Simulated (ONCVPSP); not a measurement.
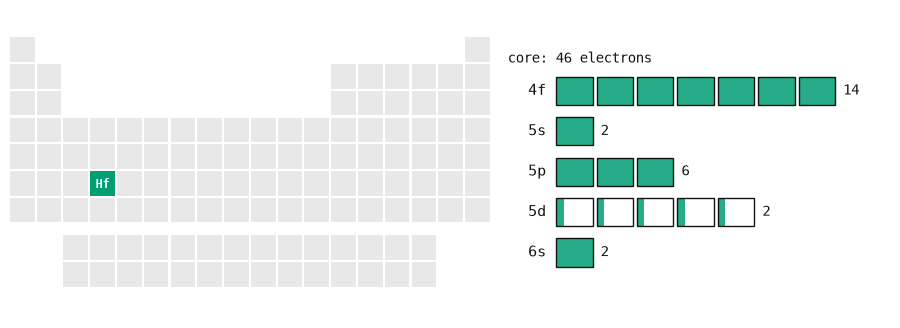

**Figure 1.** Left, the place of hafnium in the periodic table; right, the valence shells of the reference configuration: a box for each of the 2l + 1 orbitals, shaded by the share of the shell that is filled, with the electron count at the right.

**Pseudopotential generation for Hf**

System: hafnium (Hf, Z = 72), core [Kr] 4d10, reference valence 4f14 5s2 5p6 5d2 6s2, valence charge 26.
Method: ONCV potential, PBE, scalar-relativistic, made with ONCVPSP 4.0.1.

**Input file**
```
# ATOM AND REFERENCE CONFIGURATION
# atsym  z   nc   nv     iexc    psfile
  Hf 72.00    9    5        4      upf
#
#   n    l    f
    1    0    2.00
    2    0    2.00
    2    1    6.00
    3    0    2.00
    3    1    6.00
    3    2   10.00
    4    0    2.00
    4    1    6.00
    4    2   10.00
    4    3   14.00
    5    0    2.00
    5    1    6.00
    5    2    2.00
    6    0    2.00
#
# PSEUDOPOTENTIAL AND OPTIMIZATION
# lmax
    3
#
#   l,   rc,      ep,       ncon, nbas, qcut
    0    1.85    0.00    4    7    5.30
    1    1.55    0.00    4    7    7.80
    2    2.35    0.00    4    8    8.10
    3    0.80    0.00    4    8   24.10
#
# LOCAL POTENTIAL
# lloc, lpopt,  rc(5),   dvloc0
    4    5    0.65    0.00
#
# VANDERBILT-KLEINMAN-BYLANDER PROJECTORs
# l, nproj, debl
    0    2    2.20
    1    2    1.60
    2    2    2.00
    3    3    0.50
#
# MODEL CORE CHARGE
# icmod, fcfact, rcfact
    1    0.20    0.00
#
# LOG DERIVATIVE ANALYSIS
# epsh1, epsh2, depsh
   -4.00    5.00    0.02
#
# OUTPUT GRID
# rlmax, drl
    6.00    0.01
#
# TEST CONFIGURATIONS
# ncnf
    4
# nvcnf
#   n    l    f
    5
    4    3   14.00
    5    0    2.00
    5    1    6.00
    5    2    2.00
    6    0    1.00
#
    5
    4    3   14.00
    5    0    2.00
    5    1    6.00
    5    2    2.00
    6    0    0.00
#
    5
    4    3   14.00
    5    0    2.00
    5    1    6.00
    5    2    1.00
    6    0    0.00
#
    6
    4    3   14.00
    5    0    2.00
    5    1    6.00
    5    2    2.00
    6    0    0.00
    6    1    2.00
#
```

Run as:
```bash
oncvpsp.x < Hf.dat > Hf.out
```

**Output (extracts)**
```
ONCVPSP  (Optimized Norm-Conservinng Vanderbilt PSeudopotential)
scalar-relativistic version 4.0.1

#   n    l    f        energy (Ha)
    1    0    2.00    -2.3993057E+03
    2    0    2.00    -4.1032280E+02
    2    1    6.00    -3.6025786E+02
    3    0    2.00    -9.3493473E+01
    3    1    6.00    -7.8539285E+01
    3    2   10.00    -6.0851548E+01
    4    0    2.00    -1.8835842E+01
    4    1    6.00    -1.3930869E+01
    4    2   10.00    -7.5950016E+00
    4    3   14.00    -6.1866015E-01
    5    0    2.00    -2.4627984E+00
    5    1    6.00    -1.3073203E+00
    5    2    2.00    -9.8817132E-02
    6    0    2.00    -1.8773180E-01

Reference configufation results
  iterations    34
  all-electron total energy (Ha)   -1.50782169D+04

Begin loop to  construct optimized pseudo wave functions
and semi-local pseudopoentials for all angular momenta

Calculating optimized projector #   1

 for l=   0

    Fraction of norm inside rc  0.954929
    Optimizing pswf for qcut=   5.30 a_B^-1,  ecut=  14.05 Ha
    Residual kinetic energy error=  2.53D-04 Ha

    Energy error per electron        Cutoff
         Ha          eV             Ha
         0.01000     0.27211        7.82
         0.00100     0.02721       11.95
         0.00010     0.00272       24.05
         0.00001     0.00027       38.50

Calculating optimized projector #   2

 for l=   0

    Fraction of norm inside rc  0.061454
    Optimizing pswf for qcut=   5.30 a_B^-1,  ecut=  14.05 Ha
    Residual kinetic energy error=  2.39D-04 Ha

    Energy error per electron        Cutoff
         Ha          eV             Ha
         0.01000     0.27211        3.93
         0.00100     0.02721       11.51
         0.00010     0.00272       18.86
         0.00001     0.00027       43.53

   Wellstate for l =  1  n =  6
     eigenvalue =   0.2927
     asymptotic potential =   0.7927
     half-point radius =  3.6676

Calculating optimized projector #   1

 for l=   1

    Fraction of norm inside rc  0.712679
    Optimizing pswf for qcut=   7.80 a_B^-1,  ecut=  30.42 Ha
    Residual kinetic energy error=  3.04D-05 Ha

    Energy error per electron        Cutoff
         Ha          eV             Ha
         0.01000     0.27211       17.24
         0.00100     0.02721       23.58
         0.00010     0.00272       28.05
         0.00001     0.00027       51.45

Calculating optimized projector #   2

 for l=   1

    Fraction of norm inside rc  0.086702
    Optimizing pswf for qcut=   7.80 a_B^-1,  ecut=  30.42 Ha
    Residual kinetic energy error=  1.85D-05 Ha

    Energy error per electron        Cutoff
         Ha          eV             Ha
         0.01000     0.27211       11.91
         0.00100     0.02721       21.78
         0.00010     0.00272       27.17
         0.00001     0.00027       32.36

   Wellstate for l =  2  n =  7
     eigenvalue =   1.9012
     asymptotic potential =   2.4012
     half-point radius =  4.2477

Calculating optimized projector #   1

 for l=   2

    Fraction of norm inside rc  0.544981
    Optimizing pswf for qcut=   8.10 a_B^-1,  ecut=  32.78 Ha
    Residual kinetic energy error=  2.63D-09 Ha

    Energy error per electron        Cutoff
         Ha          eV             Ha
         0.01000     0.27211        9.21
         0.00100     0.02721       13.22
         0.00010     0.00272       17.00
         0.00001     0.00027       20.41

Calculating optimized projector #   2

 for l=   2

    Fraction of norm inside rc  0.177036
    Optimizing pswf for qcut=   8.10 a_B^-1,  ecut=  32.78 Ha
    Residual kinetic energy error=  9.62D-10 Ha

    Energy error per electron        Cutoff
         Ha          eV             Ha
         0.01000     0.27211       10.82
         0.00100     0.02721       14.26
         0.00010     0.00272       17.69
         0.00001     0.00027       21.03

WARNING wellstate: negative energy specified for n= 5 l=  3
WARNING scattering state with energy  0.25000000
WARNING will be used for the first projector

   Wellstate for l =  3  n =  5
     eigenvalue =   0.2500
     asymptotic potential =   0.7500
     half-point radius = 10.9014

   Wellstate for l =  3  n =  6
     eigenvalue =   0.7500
     asymptotic potential =   1.2500
     half-point radius =  7.5578

Calculating optimized projector #   1

 for l=   3

    Fraction of norm inside rc  0.723390
    Optimizing pswf for qcut=  24.08 a_B^-1,  ecut= 289.89 Ha
    Residual kinetic energy error=  5.42D-07 Ha

    Energy error per electron        Cutoff
         Ha          eV             Ha
         0.01000     0.27211      196.18
         0.00100     0.02721      224.78
         0.00010     0.00272      247.47
         0.00001     0.00027      265.86

Calculating optimized projector #   2

 for l=   3

    Fraction of norm inside rc  0.001267
    Optimizing pswf for qcut=  24.08 a_B^-1,  ecut= 289.89 Ha
    Residual kinetic energy error=  7.19D-10 Ha

    Energy error per electron        Cutoff
         Ha          eV             Ha
         0.01000     0.27211       76.50
         0.00100     0.02721      133.20
         0.00010     0.00272      175.43
         0.00001     0.00027      208.65

Calculating optimized projector #   3

 for l=   3

    Fraction of norm inside rc  0.008449
    Optimizing pswf for qcut=  24.08 a_B^-1,  ecut= 289.89 Ha
    Residual kinetic energy error=  6.66D-09 Ha

    Energy error per electron        Cutoff
         Ha          eV             Ha
         0.01000     0.27211      127.67
         0.00100     0.02721      171.93
         0.00010     0.00272      205.92
         0.00001     0.00027      233.45

Construct Vanderbilt / Kleinmman-Bylander projectors

B matrix Hermiticity error, ll=   0
   1   2    2.5525E-04

  Orthonormal projector coefficients  3.1097E+01  1.8016E+00

B matrix Hermiticity error, ll=   1
   1   2    2.1086E-04

  Orthonormal projector coefficients  2.1870E+01  1.5483E+00

B matrix Hermiticity error, ll=   2
   1   2   -1.3569E-04

  Orthonormal projector coefficients  1.1621E+01  5.1758E-01

B matrix Hermiticity error, ll=   3
   1   2    3.7553E-05
   1   3   -1.5736E-04
   2   3    2.5582E-06

  Orthonormal projector coefficients -5.5816E+01 -2.4136E+01 -4.9579E+00

Model core correction analysis
  based on d2Exc/dn_idn_j

d2excae - all-electron derivatives

   -2.265435D-02   -1.172970D-02   -8.392127D-03   -2.401034D-03
   -8.069075D-04
   -1.172746D-02   -2.760353D-02   -2.407874D-02   -8.316538D-03
   -1.336160D-03
   -8.392138D-03   -2.410213D-02   -2.455318D-02   -1.149556D-02
   -1.643180D-03
   -2.452050D-03   -8.545325D-03   -1.205627D-02   -1.010433D-02
   -2.424806D-03
   -8.821178D-04   -1.627248D-03   -2.472240D-03   -3.556104D-03
   -1.585815D-03

d2excps - pseudofunction derivatives with no core correction

   -4.335140D-02   -1.979862D-02   -1.024489D-02   -2.599215D-03
   -1.442227D-03
   -1.979662D-02   -2.436375D-02   -2.265247D-02   -8.136533D-03
   -1.233583D-03
   -1.024491D-02   -2.267572D-02   -2.547376D-02   -1.179503D-02
   -1.562534D-03
   -2.650197D-03   -8.365348D-03   -1.235594D-02   -1.012546D-02
   -2.435276D-03
   -1.517396D-03   -1.524751D-03   -2.391849D-03   -3.567181D-03
   -1.580340D-03

rms 2nd derivative error    4.825057E-03

Polynomial model core charge

d2excps - pseudofunction derivatives with core correction

   -3.110968D-02   -1.517512D-02   -8.872529D-03   -2.423381D-03
   -1.051852D-03
   -1.517299D-02   -2.184499D-02   -2.124750D-02   -7.927590D-03
   -1.054905D-03
   -8.872546D-03   -2.127075D-02   -2.457832D-02   -1.165032D-02
   -1.472176D-03
   -2.474348D-03   -8.156339D-03   -1.221107D-02   -1.009472D-02
   -2.420132D-03
   -1.126988D-03   -1.345973D-03   -2.301300D-03   -3.551776D-03
   -1.564655D-03

rms 2nd derivative error    2.413127E-03

Pseudoatom total energy -305.158643

Diagnostic tests using Vanderbilt-Kleinman-Bylander pseudopotentials
  1 or more projectors used as specified by nproj input data

   l    rcore       rmatch      e in        delta e   norm test  slope test

   0   1.8570313   1.9134148  -2.4627984   0.0000020   1.0001875   1.0001777
   0   1.8570313   1.9134148  -0.1877318   0.0000026   1.0000335   1.0000275

   1   1.5519575   1.5990782  -1.3073203  -0.0000066   1.0001432   1.0001654
   1   1.5519575   1.5990782   0.2926797   0.0000090   1.0003339   1.0003339

   2   2.3590571   2.4306832  -0.0988171   0.0000001   1.0000307   1.0000319
   2   2.3590571   2.4306832   1.9011829   0.0000278   1.0002050   1.0002050

   3   0.8037147   0.8281173  -0.6186601  -0.0002116   1.0005037   1.0002777
   3   0.8037147   0.8281173   0.2500000  -0.0003527   1.0007240   1.0007240
   3   0.8037147   0.8281173   0.7500000  -0.0003354   1.0007676   1.0007676

 Testing for bound ghosts
   n   l    E NL Schr. Eq   E Basis Diag.   E Cutoff

       0                      -21.107763     55.27  WARNING - GHOST(-)
   1   0       -2.462796       -2.462749     55.27
   2   0       -0.187729       -0.146562     55.27

       1                       -7.198200     92.39  WARNING - GHOST(-)
   2   1       -1.307327       -1.307151     92.39

   3   2       -0.098817       -0.095497     61.82

   4   3       -0.618872       -0.607503    763.96

 Testing for highly-localized positive-energy ghosts
       l    <radius>/rc     E Basis Diag.   E Cutoff

       2        0.391293        4.258361     61.82  WARNING - GHOST(+)

Test configuration 0

   n   l     f        eae           eps        diff
   1   0  2.0000-2399.30568621
   2   0  2.0000 -410.32280412
   2   1  6.0000 -360.25786044
   3   0  2.0000  -93.49347343
   3   1  6.0000  -78.53928473
   3   2 10.0000  -60.85154841
   4   0  2.0000  -18.83584153
   4   1  6.0000  -13.93086894
   4   2 10.0000   -7.59500160
   4   3 14.0000   -0.61866015   -0.61887179   -2.12D-04
   5   0  2.0000   -2.46279842   -2.46279642    2.00D-06
   5   1  6.0000   -1.30732029   -1.30732690   -6.62D-06
   5   2  2.0000   -0.09881713   -0.09881699    1.43D-07
   6   0  2.0000   -0.18773180   -0.18772917    2.64D-06

    Total energies and differences
      AE_ref= -1.50782169D+04  AE_tst= -1.50782169D+04  dif=  0.00D+00
      PS_ref= -3.05158643D+02  PS_tst= -3.05158643D+02  dif= -7.96D-13
      PSP excitation error=  7.96D-13

Test configuration 1

   n   l     f        eae           eps        diff
   1   0  2.0000-2399.56221865
   2   0  2.0000 -410.57774446
   2   1  6.0000 -360.51286416
   3   0  2.0000  -93.74834921
   3   1  6.0000  -78.79416547
   3   2 10.0000  -61.10635536
   4   0  2.0000  -19.09076714
   4   1  6.0000  -14.18576903
   4   2 10.0000   -7.84979571
   4   3 14.0000   -0.87331243   -0.87509973   -1.79D-03
   5   0  2.0000   -2.71739516   -2.71783481   -4.40D-04
   5   1  6.0000   -1.56237824   -1.56221800    1.60D-04
   5   2  2.0000   -0.33833498   -0.33820441    1.31D-04
   6   0  1.0000   -0.40333574   -0.40341455   -7.88D-05

    Total energies and differences
      AE_ref= -1.50782169D+04  AE_tst= -1.50779237D+04  dif=  2.93D-01
      PS_ref= -3.05158643D+02  PS_tst= -3.04865360D+02  dif=  2.93D-01
      PSP excitation error= -1.39D-04

Test configuration 2

   n   l     f        eae           eps        diff
   1   0  2.0000-2399.86452485
   2   0  2.0000 -410.87786526
   2   1  6.0000 -360.81309086
   3   0  2.0000  -94.04788888
   3   1  6.0000  -79.09371685
   3   2 10.0000  -61.40587446
   4   0  2.0000  -19.39047334
   4   1  6.0000  -14.48549530
   4   2 10.0000   -8.14945118
   4   3 14.0000   -1.17266053   -1.17661405   -3.95D-03
   5   0  2.0000   -3.01650037   -3.01746554   -9.65D-04
   5   1  6.0000   -1.86045423   -1.86010628    3.48D-04
   5   2  2.0000   -0.61387286   -0.61354881    3.24D-04

    Total energies and differences
      AE_ref= -1.50782169D+04  AE_tst= -1.50774026D+04  dif=  8.14D-01
      PS_ref= -3.05158643D+02  PS_tst= -3.04343951D+02  dif=  8.15D-01
      PSP excitation error= -4.48D-04

Test configuration 3

psatom: WARNING lschvkbb convergence error n,l,iter=   3   2   4
ea(ii),et,emin,emax -1.080210E-01 -1.188231E-01 -1.188231E-01 -1.188231E-01
run_config: WARNING for fully non-local PS atom, stg. 1
 WARNING no output for configuration 4

Test configuration 4

   n   l     f        eae           eps        diff
   1   0  2.0000-2399.41114889
   2   0  2.0000 -410.42681753
   2   1  6.0000 -360.36185545
   3   0  2.0000  -93.59753494
   3   1  6.0000  -78.64334089
   3   2 10.0000  -60.95555110
   4   0  2.0000  -18.94016883
   4   1  6.0000  -14.03518376
   4   2 10.0000   -7.69922487
   4   3 14.0000   -0.72277035   -0.72644690   -3.68D-03
   5   0  2.0000   -2.56741671   -2.56805932   -6.43D-04
   5   1  6.0000   -1.41132858   -1.41101988    3.09D-04
   5   2  2.0000   -0.18203528   -0.18181134    2.24D-04
   6   1  2.0000   -0.09662023   -0.09663988   -1.96D-05

    Total energies and differences
      AE_ref= -1.50782169D+04  AE_tst= -1.50779279D+04  dif=  2.89D-01
      PS_ref= -3.05158643D+02  PS_tst= -3.04869515D+02  dif=  2.89D-01
      PSP excitation error= -1.90D-04
```

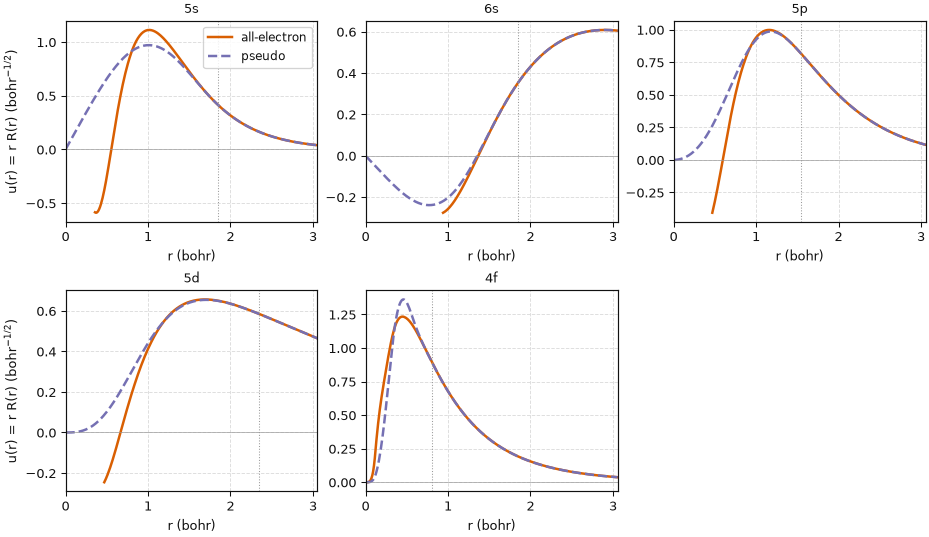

**Figure 2.** Pseudo-waves (dashed) against the all-electron radial functions (solid). Dotted lines mark the matching radii. The innermost oscillations of some all-electron curves aren't drawn. Pseudo-waves: 5s has no node; 6s has a node at about 1.4 bohr; 5p has no node; 5d has no node; 4f has no node. A node in 6s is expected, since a lower shell of the same l is also in the valence and the two must stay orthogonal.

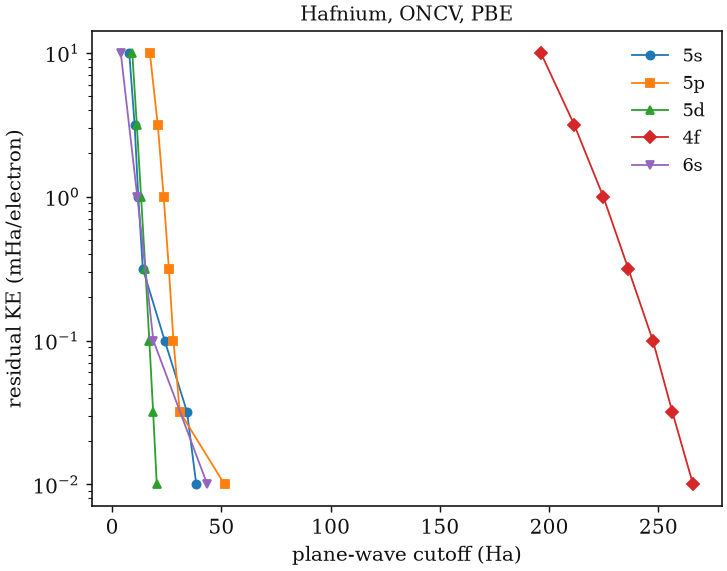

**Figure 3.** Residual kinetic energy of the pseudo-waves (the first of each channel, and further valence shells) beyond the plane-wave cutoff, as the generator prints it.

- Cutoffs for the occupied states: 225 Ha for 1 mHa and 247 Ha for 0.1 mHa per electron. The first is set by 4f.
- Hardest wave at 1 mHa per electron: 4f, with rc = 0.80 bohr and qcut = 24.1 1/bohr. The optimisation minimises, but can't always remove, the kinetic energy above qcut²/2 = 290.4 Ha, and a larger rc would as a rule soften the wave at some cost in transferability.
- Cutoffs for 1 mHa per electron: 4f: 225 Ha; 5p: 24 Ha; 5d: 13 Ha; 5s: 12 Ha; 6s: 12 Ha. The potential isn't sound: its ghost test gives GHOST(-) flagged for s at -574.4 eV, p at -195.9 eV; GHOST(+) flagged for d at 115.9 eV.

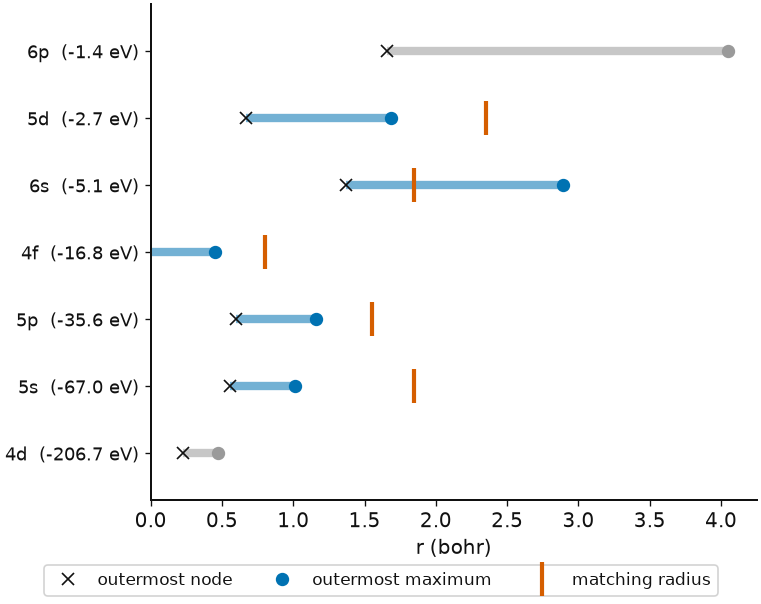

**Figure 4.** Outer shells of the all-electron reference atom: each bar runs from the outermost node (or the nucleus) to the outermost maximum of u(r); the tick is the radius chosen for the pseudo-wave. Shells without a tick have no pseudo-wave of their own. Levels, nodes and maxima are from ld1.x, scalar-relativistic.

- Radii against the shells: 5s: 1.85 bohr, outside the maximum; 5p: 1.55 bohr, outside the maximum; 4f: 0.80 bohr, outside the maximum; 6s: 1.85 bohr, between node and maximum; 5d: 2.35 bohr, outside the maximum.

**Key numbers**

- outcome: generated, with a ghost state
- cutoffs needed: 225 Ha and 247 Ha (the cutoffs at which the residual kinetic energy of the hardest occupied pseudo-wave falls to 1 and 0.1 mHa per electron)
- ghost test: GHOST(-) flagged for s at -574.4 eV, p at -195.9 eV; GHOST(+) flagged for d at 115.9 eV
- configuration tests: 1 of 4 tests not solved
- rms error of d²Exc/dni dnj: 4.83 mHa without and 2.41 mHa with the model core
- largest excitation error among the tests solved: -12 meV (all-electron minus pseudo) for 4f14 5s2 5p6 5d2 6s0
- clearest signs, in the scattering phases, of states that the all-electron atom lacks: d near 4.3 Ha
- range over which the phases arctan(r R′/R) at the test radius agree within 0.05 rad (a looser test near the poles than one of phase shifts): s: up to about 4.9 Ha; p: over the whole range computed; d: up to about 4.1 Ha; f: over the whole range computed
- hardware: 1 CPU thread, shared host
- wall time: 12 s

**Remarks**

The potential has a bound ghost state, so it can't be used as it stands. Warnings of the program, in the generation or the tests: wellstate: negative energy specified for n= 5 l= 3; psatom: WARNING lschvkbb convergence error n,l,iter= 3 2 4.
